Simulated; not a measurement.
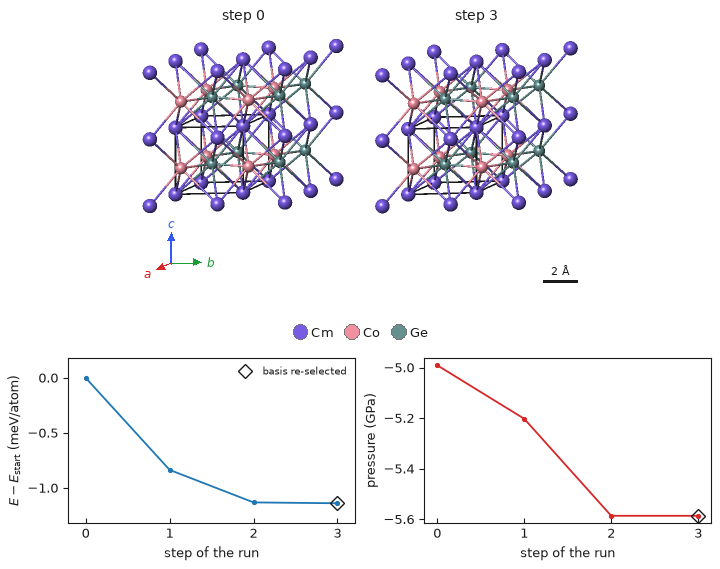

First and last geometry of a relaxation of crystalline CmCoGe (built on the BaPtSb type) (coarse preliminary run), with the history of the run. Style: ball-and-stick. Shown: the cell of the calculation, repeated 2 × 2 × 2 with one cell outlined, slightly off an axis.

Case: volume 19.325 Å^3/atom.

Computed with DFT PBEsol, scalar-relativistic, plane waves, PAW. Settings: plane-wave cutoff 420 eV; k-point mesh 6 × 6 × 4; occupations gaussian; smearing width 0.05 eV; collinear spin; cell relaxed at fixed volume; force threshold 0.04 eV/Å; at most 40 steps.

Question: Did the run converge, and what did it change?

Answer: It converged. Over 2 accepted moves (3 points after the start) the energy falls by 1.1 meV per atom. All forces vanish by symmetry, so only the cell relaxes. Pressure: −4.99 GPa at the start and −5.59 GPa at the end. The SCF was repeated once at an unchanged geometry on a basis and grid sized afresh for the cell, which shifted the energy by less than 0.05 meV per atom at most. The atoms keep their places relative to the cell (all moves are under 0.005 Å). The drawn cell changes at constant volume: a = b 4.070 → 4.106 Å (+0.9 %), c 4.042 → 3.970 Å (−1.8 %). Near-neighbour distances that change, for instance: Co–Ge 2.350 → 2.371 Å, Cm–Ge 3.099 → 3.092 Å, Cm–Co 3.099 → 3.092 Å. The space group stays P-6m2 (No. 187). The run may lie on a higher electronic state than the lowest, so the end point isn't shown to be the ground-state structure. The run took about 60 core-seconds on a shared host.

| step | E − E(0), meV/atom | pressure, GPa | note |
| --- | --- | --- | --- |
| 0 | 0.00 | -4.99 |  |
| 1 | -0.84 | -5.20 |  |
| 2 | -1.13 | -5.59 |  |
| 3 | -1.14 | -5.59 | same geometry, new basis |

Limits of the set-up: the k-point mesh is coarse for a cell with partly filled bands.
